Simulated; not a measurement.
## Electronic structure of CH₃Cl₃Sn in real space

```xyz
8

C    -0.4725    1.3745   -0.5881
Cl    0.0366    1.8262    1.0737
Cl    1.8098   -1.2343    0.1178
Cl   -1.6399   -1.4311    1.2258
Sn    0.5249   -0.8412    2.1289
H    -1.3542    0.7305   -0.4931
H    -0.6944    2.3079   -1.1163
H     0.3597    0.8261   -1.0441
```

Geometry: PBE0-D3(BJ)/def2-SVP; core potentials replace the inner electrons of Sn.

The calculation used an electronic-structure code, isolated molecule in a Gaussian basis; Kohn-Sham density functional theory, functional PBE0.

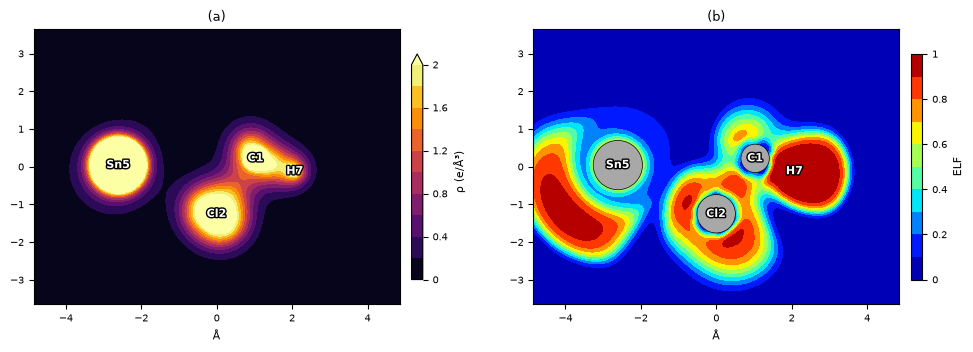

Figure 1. (a) electron density; (b) electron localisation function on the plane of atoms Cl2, C1 and H7. Grey discs cover the atomic cores in the ELF map.

Read the bonding off the picture.

Answer.
- Atoms in the plane: C, Cl, Sn and H.
- C–Cl (1.80 Å): ρ at the midpoint is about 1.3 e/Å³; the ELF peaks at about 0.90 between the atoms: a covalent bond.
- C–H (1.10 Å): the density is about 2.1 e/Å³ at the midpoint; the ELF climbs to about 1 towards the hydrogen, as it does in any bond to H (an ordinary covalent bond to hydrogen).
- The ELF also peaks beside Cl2, away from the bonds: lone-pair regions.

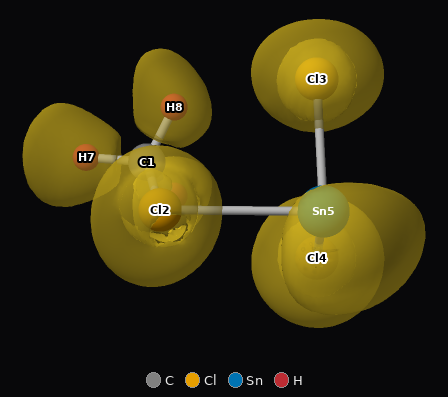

Figure 2. Isosurface of the electron localisation function at 0.8 (yellow), seen at an oblique angle. Core shells and regions of very low density are left out.

Describe the localisation domains.

Answer. At this value the surface marks out one region between bonded C–Cl atoms (shared pairs), three regions around hydrogen nuclei, one lobe on Sn, pointing away from the bonds (lone pairs) and three regions wrapped around Cl (the valence shell of each). Along the contacts the grid gives the following. Sn–Cl (2.42 Å): the ELF peaks at about 0.85 in the valence shell of Cl, 0.8 Å from its nucleus, and drops to about 0.15 between the two atoms.

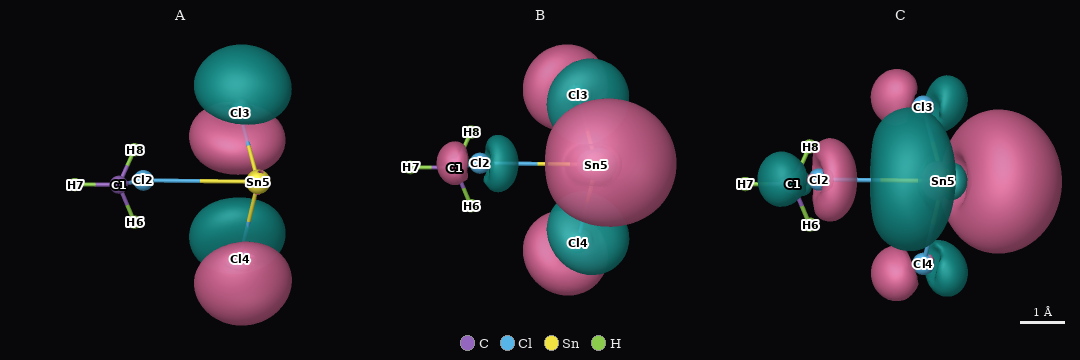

Figure 3. Three frontier orbitals at ±0.08 Å⁻³ᐟ² (teal and pink are the two phases), in no order.

Which picture is the HOMO−1, the HOMO and the LUMO?

Answer. A is the HOMO−1 (−8.41 eV). Its weight (Hirshfeld) is mainly on Cl4 (about 45 %) and Cl3 (about 45 %); largely a combination of lone pairs on Cl4 and Cl3. B is the HOMO (−7.72 eV). It lies mainly on Sn5 (about 45 %), Cl4 (about 25 %) and Cl3 (about 25 %). C is the LUMO (−2.21 eV). By Hirshfeld shares it lies mainly on Sn5 (about 75 %) and Cl2 (about 10 %).

What is the HOMO–LUMO gap?

Answer. 5.51 eV between the orbital energies.

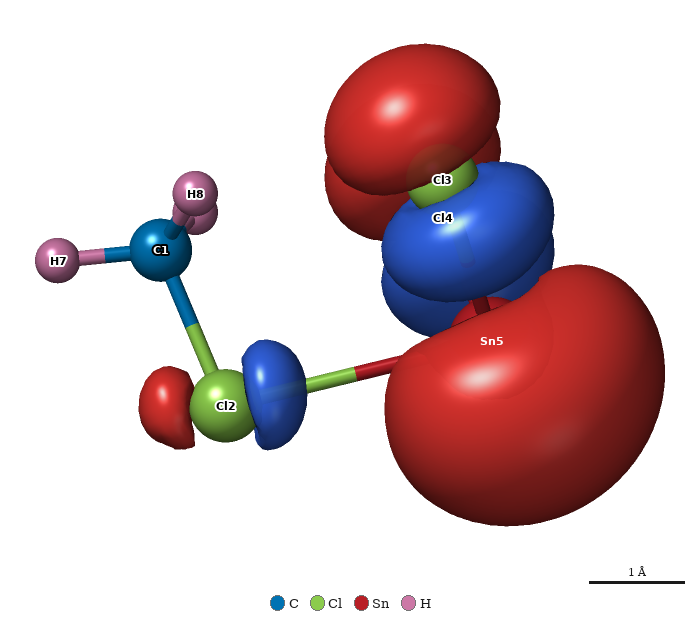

Figure 4. The HOMO at ±0.1 Å⁻³ᐟ² (blue and red are the two phases), seen from one side.

Where does this orbital lie, and at what energy?

Answer. It lies mainly on Sn5 (about 45 %), Cl4 (about 25 %) and Cl3 (about 25 %). Its energy is −7.72 eV.

Run time: the run behind this (8 atoms in its input) took 16 s on 2 threads of Arm Neoverse V1. The command was `dft run input.yaml --threads 2 --pin off --max-ram 4350MiB --events-out events.jsonl --progress --plain --runs-dir runs`. The host was shared with other jobs. The program was a development build.
